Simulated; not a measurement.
# Geometry relaxation of C₃H₄O₂ (part 1 of 2)

The run: geometry relaxation of C₃H₄O₂. Method and program: RKS B2PLYP/def2-TZVPP.

Figures and captions count atoms from 1; the log counts them from 0 in places.

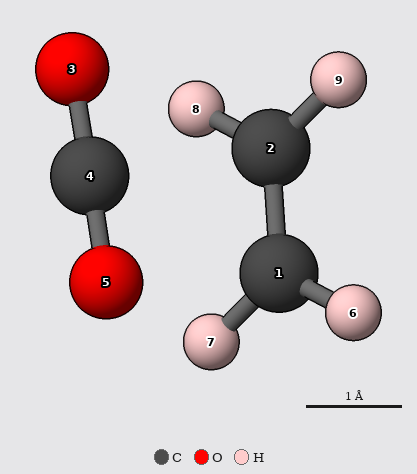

The starting structure (ball-and-stick view, seen at a tilt; atoms are numbered from 1 in the order of the input).

## Input
```yaml
crystal:
  periodic: [false, false, false]
  atoms:
    - { symbol: C, position_ang: [-1.88623448, -0.61926294, 0.71554896] }
    - { symbol: C, position_ang: [-1.50987042, 0.5004092, 1.35177583] }
    - { symbol: O, position_ang: [1.41710229, 0.9185237, -0.07522098] }
    - { symbol: C, position_ang: [1.02022947, 0.01699459, -0.71464631] }
    - { symbol: O, position_ang: [0.63869657, -0.88421305, -1.36378993] }
    - { symbol: H, position_ang: [-2.4856074, -0.58890125, -0.20900334] }
    - { symbol: H, position_ang: [-1.61031338, -1.61938175, 1.0882662] }
    - { symbol: H, position_ang: [-0.90745746, 0.47022457, 2.27435128] }
    - { symbol: H, position_ang: [-1.78469519, 1.50053694, 0.97825828] }
basis:
  gaussian: { orbitals: def2-TZVPP }
hamiltonian:
  xc: { name: B2PLYP }
relax:
  f_tol: 0.002
  max_steps: 150
```

Machine: 4 threads of Arm Neoverse N1, 54 GiB of memory available, shared host.

Run as:
```bash
dft run input.yaml --threads 4 --pin off --max-ram 10240MiB --backend cpu --events-out ev --progress --plain --runs-dir out
```

## The program's output
```
The last accepted step is kept in [file] (removed where the run ends without a failure and the disk answers)
Engine: dft, aarch64-unknown-linux-gnu
Functional definition: B2PLYP
  parameter a = 0.53
  parameter c = 0.27
  exchange = (1 - a)*b88_x + a*exact_x
  correlation = (1 - c)*lyp_c + c*(mp2_os + mp2_ss)
1428 factors; integrals over basis functions are off by at most 3.4e-4 eV
mean field evaluation 1: about -7253.4254 eV, gradient 5.6e1 eV
mean field evaluation 2: about -7253.7326 eV, gradient 5.6e1 eV
mean field evaluation 4: about -7259.3135 eV, gradient 6.9e0 eV
mean field evaluation 8: about -7259.4237 eV, gradient 4.4e-1 eV
mean field evaluation 16: about -7259.4241 eV, gradient 1.5e-5 eV
mean field -7259.42409236 eV, -266.7789147800 hartree, gradient 4.1e-6 eV, S^2 0.000000; 0 other end points of the search recorded, 0 dependent functions left out
5 core orbitals not correlated: weight in the atoms' cores, before any rotation towards them, 1.000 or more for the frozen orbitals, at most 0.000 for the correlated occupied ones
reference -7259.42424716 eV, -266.7789204685 hartree; 14, 14 occupied and 192, 192 virtual orbitals, 1428 factors
second order -31.48569437 eV of doubles, -0.00000000 eV of singles
the calculation of the forces begins
relax step   1: F+E_penalty+E_count = -7267.92522984 eV  Δ(F+E_penalty+E_count) = +0.000e0 eV  max|allowed force component| = 8.468e-1 eV/Å  Δτ_max = 0.0000 Å  (47 SCF iters, accepted)
these checks for a lower state are left out or cut short: starts, cluster_reference, orbital_swaps, neighbouring_geometries, increment
1428 factors; integrals over basis functions are off by at most 3.4e-4 eV
mean field -7259.54390495 eV, -266.7833178112 hartree, gradient 2.3e-6 eV, S^2 0.000000; 0 other end points of the search recorded, 0 dependent functions left out
[... from here on the field's lines of each further geometry are left out, up to the last ...]
relax step   2: F+E_penalty+E_count = -7267.97795784 eV  Δ(F+E_penalty+E_count) = -5.273e-2 eV  max|allowed force component| = 1.897e-1 eV/Å  Δτ_max = 0.1939 Å  (51 SCF iters, accepted)
relax step   3: F+E_penalty+E_count = -7267.97351648 eV  Δ(F+E_penalty+E_count) = +4.441e-3 eV  max|allowed force component| = 2.122e-1 eV/Å  Δτ_max = 0.0359 Å  (51 SCF iters, rejected (line search))
relax step   4: F+E_penalty+E_count = -7267.98195916 eV  Δ(F+E_penalty+E_count) = -4.001e-3 eV  max|allowed force component| = 2.541e-2 eV/Å  Δτ_max = 0.0173 Å  (51 SCF iters, accepted)
relax step   5: F+E_penalty+E_count = -7267.98209870 eV  Δ(F+E_penalty+E_count) = -1.395e-4 eV  max|allowed force component| = 2.031e-3 eV/Å  Δτ_max = 0.0132 Å  (51 SCF iters, accepted)
relax step   6: F+E_penalty+E_count = -7267.98212000 eV  Δ(F+E_penalty+E_count) = -2.130e-5 eV  max|allowed force component| = 6.714e-3 eV/Å  Δτ_max = 0.0084 Å  (52 SCF iters, accepted)
relax step   7: F+E_penalty+E_count = -7267.98212487 eV  Δ(F+E_penalty+E_count) = -4.875e-6 eV  max|allowed force component| = 4.536e-3 eV/Å  Δτ_max = 0.0035 Å  (52 SCF iters, accepted)
relax step   8: F+E_penalty+E_count = -7267.98213089 eV  Δ(F+E_penalty+E_count) = -6.013e-6 eV  max|allowed force component| = 2.232e-3 eV/Å  Δτ_max = 0.0066 Å  (52 SCF iters, accepted)
relax step   9: F+E_penalty+E_count = -7267.98213710 eV  Δ(F+E_penalty+E_count) = -6.215e-6 eV  max|allowed force component| = 5.985e-3 eV/Å  Δτ_max = 0.0100 Å  (52 SCF iters, accepted)
relax step  10: F+E_penalty+E_count = -7267.98214386 eV  Δ(F+E_penalty+E_count) = -6.761e-6 eV  max|allowed force component| = 1.613e-2 eV/Å  Δτ_max = 0.0143 Å  (52 SCF iters, accepted)
relax step  11: F+E_penalty+E_count = -7267.98215009 eV  Δ(F+E_penalty+E_count) = -6.231e-6 eV  max|allowed force component| = 1.513e-2 eV/Å  Δτ_max = 0.0052 Å  (52 SCF iters, accepted)
relax step  12: F+E_penalty+E_count = -7267.98215506 eV  Δ(F+E_penalty+E_count) = -4.968e-6 eV  max|allowed force component| = 1.423e-2 eV/Å  Δτ_max = 0.0167 Å  (52 SCF iters, accepted)
relax step  13: F+E_penalty+E_count = -7267.98215347 eV  Δ(F+E_penalty+E_count) = +1.593e-6 eV  max|allowed force component| = 2.531e-2 eV/Å  Δτ_max = 0.0157 Å  (52 SCF iters, rejected (line search))
relax step  14: F+E_penalty+E_count = -7267.98216446 eV  Δ(F+E_penalty+E_count) = -9.397e-6 eV  max|allowed force component| = 1.008e-2 eV/Å  Δτ_max = 0.0071 Å  (52 SCF iters, accepted)
relax step  15: F+E_penalty+E_count = -7267.98216640 eV  Δ(F+E_penalty+E_count) = -1.945e-6 eV  max|allowed force component| = 6.405e-3 eV/Å  Δτ_max = 0.0049 Å  (52 SCF iters, accepted)
relax step  16: F+E_penalty+E_count = -7267.98216956 eV  Δ(F+E_penalty+E_count) = -3.159e-6 eV  max|allowed force component| = 4.586e-3 eV/Å  Δτ_max = 0.0032 Å  (52 SCF iters, accepted)
relax step  17: F+E_penalty+E_count = -7267.98217189 eV  Δ(F+E_penalty+E_count) = -2.326e-6 eV  max|allowed force component| = 3.404e-3 eV/Å  Δτ_max = 0.0074 Å  (52 SCF iters, accepted)
relax step  18: F+E_penalty+E_count = -7267.98217344 eV  Δ(F+E_penalty+E_count) = -1.555e-6 eV  max|allowed force component| = 5.364e-3 eV/Å  Δτ_max = 0.0093 Å  (52 SCF iters, accepted)
relax step  19: F+E_penalty+E_count = -7267.98217428 eV  Δ(F+E_penalty+E_count) = -8.336e-7 eV  max|allowed force component| = 4.568e-3 eV/Å  Δτ_max = 0.0044 Å  (52 SCF iters, accepted)
relax step  20: F+E_penalty+E_count = -7267.98217503 eV  Δ(F+E_penalty+E_count) = -7.515e-7 eV  max|allowed force component| = 1.697e-3 eV/Å  Δτ_max = 0.0046 Å  (52 SCF iters, accepted)
5 core orbitals not correlated: weight in the atoms' cores, before any rotation towards them, 1.000 or more for the frozen orbitals, at most 0.000 for the correlated occupied ones
reference -7259.55448076 eV, -266.7837064651 hartree; 14, 14 occupied and 192, 192 virtual orbitals, 1428 factors
second order -31.21426867 eV of doubles, -0.00000000 eV of singles
the calculation of the forces begins
relax step  21: F+E_penalty+E_count = -7267.98217524 eV  Δ(F+E_penalty+E_count) = -2.099e-7 eV  max|allowed force component| = 6.639e-4 eV/Å  Δτ_max = 0.0035 Å  (52 SCF iters, accepted)
1428 factors; integrals over basis functions are off by at most 3.3e-4 eV
mean field evaluation 256: about -7259.5261 eV, gradient 1.7e0 eV
```

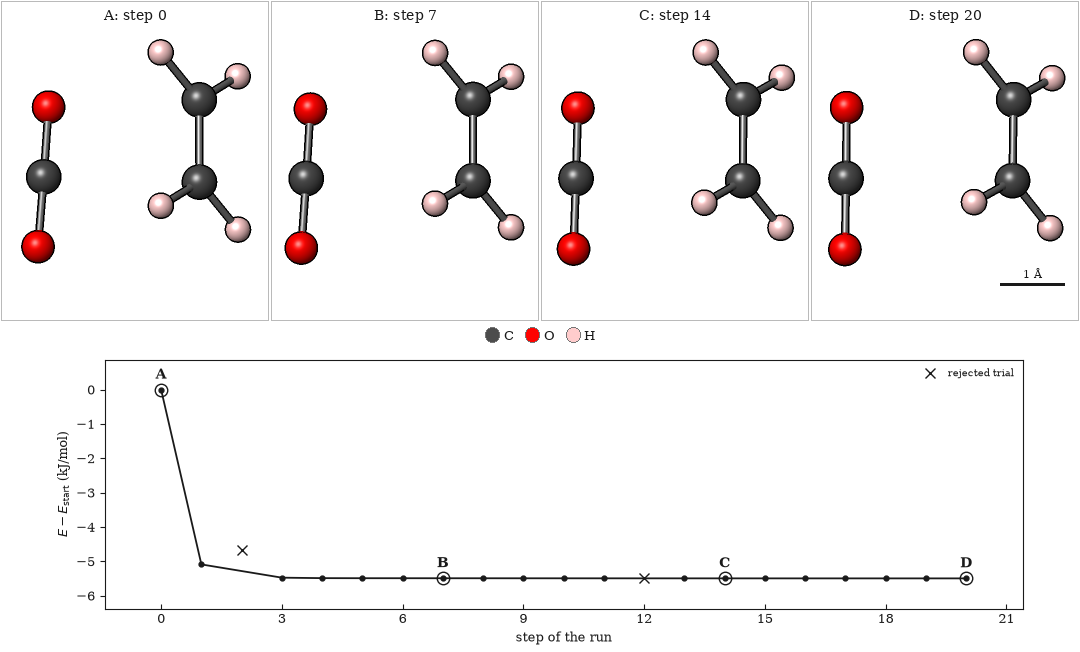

Frames of the relaxation (ball-and-stick view, seen at a tilt) above the curves, on which the letters mark them (the first geometry is step 0 here and step 1 in the log).

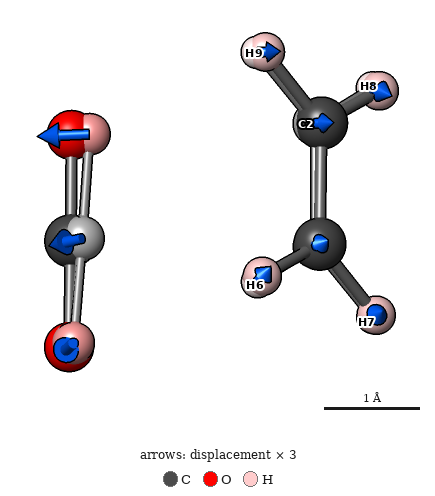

Start (faint) and end (solid) with the displacements as blue arrows, magnified 3 times (ball-and-stick view, seen at a tilt). The two geometries are laid on each other by the best rigid fit. The energy falls by 5.49 kJ/mol in 20 geometry steps. Largest force component: 0.85 eV/Å at the start, 0.00066 eV/Å at the end. The line search rejected the trial steps at points 2, 12 (counted from 0) and went back. The largest moves after the best rigid fit, 0.19 Å, are those of O3 and O5. Largest moves by element: O 0.19 Å, C 0.16 Å, H 0.09 Å. Among the contacts that change: C1–H6 1.102 → 1.081 Å, C1–C2 1.342 → 1.329 Å, C4–O5 1.174 → 1.164 Å. (Atoms are counted from 1 in the order of the input.)

```
mean field -7259.55432270 eV, -266.7837006565 hartree, gradient 2.4e-6 eV, S^2 0.000000; 1 other end points of the search recorded, 0 dependent functions left out
5 core orbitals not correlated: weight in the atoms' cores, before any rotation towards them, 1.000 or more for the frozen orbitals, at most 0.000 for the correlated occupied ones
reference -7259.55448076 eV, -266.7837064651 hartree; 14, 14 occupied and 192, 192 virtual orbitals, 1428 factors
second order -31.21426867 eV of doubles, -0.00000000 eV of singles
the calculation of the forces begins
Total energy: -7267.98233330 eV, -267.0934243334 hartree
Atom 0 at    -1.956139    -0.607418     0.750049 Å, force     0.000053     0.000088     0.000082 eV/Å
Atom 1 at    -1.568342     0.483728     1.401179 Å, force    -0.000040    -0.000094    -0.000093 eV/Å
Atom 2 at     1.496110     0.979390    -0.236039 Å, force     0.000158    -0.000514    -0.000496 eV/Å
Atom 3 at     1.152360     0.021920    -0.800949 Å, force    -0.000664     0.000011     0.000358 eV/Å
Atom 4 at     0.819263    -0.935240    -1.372723 Å, force     0.000526     0.000508     0.000120 eV/Å
Atom 5 at    -2.542400    -0.548411    -0.156013 Å, force    -0.000043    -0.000029     0.000052 eV/Å
Atom 6 at    -1.701975    -1.597429     1.101342 Å, force     0.000012     0.000014    -0.000061 eV/Å
Atom 7 at    -0.983290     0.424689     2.308019 Å, force    -0.000074     0.000020     0.000029 eV/Å
Atom 8 at    -1.823738     1.473702     1.050676 Å, force     0.000071    -0.000006     0.000009 eV/Å
Dipole moment:    -0.027503    -0.000788     0.017707 e Å
```

## Trajectory as extended XYZ (Å, eV, eV/Å), 21 frames, from step=1 to step=21
```
9
Properties=species:S:1:pos:R:3:forces:R:3 step=1 energy=-7267.92523
C    -1.8862   -0.6193    0.7155   -0.0117   0.0254   0.0307
C    -1.5099    0.5004    1.3518   -0.0321  -0.0264  -0.0026
O     1.4171    0.9185   -0.0752   -0.3597  -0.8459  -0.6098
C     1.0202    0.0170   -0.7146    0.0502   0.0010  -0.0317
O     0.6387   -0.8842   -1.3638    0.3720   0.8468   0.6011
H    -2.4856   -0.5889   -0.2090    0.3903   0.0060   0.6122
H    -1.6103   -1.6194    1.0883   -0.1736   0.6681  -0.2233
H    -0.9075    0.4702    2.2744   -0.4004  -0.0066  -0.6055
H    -1.7847    1.5005    0.9783    0.1650  -0.6685   0.2290
9
Properties=species:S:1:pos:R:3:forces:R:3 step=2 energy=-7267.97796
C    -1.9726   -0.6172    0.7748    0.0579  -0.0649  -0.0859
C    -1.5992    0.4931    1.4060    0.0992   0.0709  -0.0173
O     1.5758    0.9167   -0.1861   -0.0569  -0.0866  -0.0499
C     1.1830    0.0219   -0.8197    0.0297   0.0003  -0.0184
O     0.8050   -0.8727   -1.4627    0.0180   0.0860   0.0742
H    -2.5527   -0.5851   -0.1432    0.0696   0.0065   0.1897
H    -1.6912   -1.6021    1.1374   -0.0801   0.1837  -0.0341
H    -0.9965    0.4617    2.3093   -0.1443  -0.0091  -0.1404
H    -1.8597    1.4786    1.0298    0.0070  -0.1869   0.0821
9
Properties=species:S:1:pos:R:3:forces:R:3 step=3 energy=-7267.97352 accepted=F
C    -1.9423   -0.6147    0.7563   -0.2122  -0.0852   0.0765
C    -1.5696    0.4924    1.3857   -0.1609   0.0729   0.1662
O     1.5703    0.9154   -0.1855    0.0399   0.1201   0.0922
C     1.1792    0.0218   -0.8174    0.0196   0.0002  -0.0120
O     0.8021   -0.8714   -1.4581   -0.0629  -0.1203  -0.0780
H    -2.5607   -0.5832   -0.1291    0.0844   0.0146  -0.0764
H    -1.7043   -1.5948    1.1440    0.1031  -0.0093  -0.0463
H    -1.0129    0.4590    2.3111    0.1047  -0.0086  -0.0469
H    -1.8701    1.4705    1.0385    0.0843   0.0156  -0.0751
9
Properties=species:S:1:pos:R:3:forces:R:3 step=4 energy=-7267.98196
C    -1.9580   -0.6158    0.7660   -0.0076  -0.0254  -0.0134
C    -1.5850    0.4925    1.3962    0.0080   0.0254   0.0132
O     1.5617    0.9161   -0.1791   -0.0053   0.0198   0.0222
C     1.1702    0.0216   -0.8116    0.0223   0.0002  -0.0138
O     0.7927   -0.8726   -1.4530   -0.0219  -0.0201  -0.0053
H    -2.5470   -0.5833   -0.1400    0.0074   0.0083   0.0091
H    -1.6897   -1.5961    1.1348    0.0018   0.0140   0.0014
H    -0.9973    0.4599    2.3031   -0.0050  -0.0082  -0.0107
H    -1.8559    1.4727    1.0290    0.0003  -0.0139  -0.0027
```

Run time: the B2PLYP/def2-TZVPP relaxation behind this (9 atoms in its input) took 5.3 min of wall time on 4 threads of Arm Neoverse N1. The machine was shared, and the program was a development build.
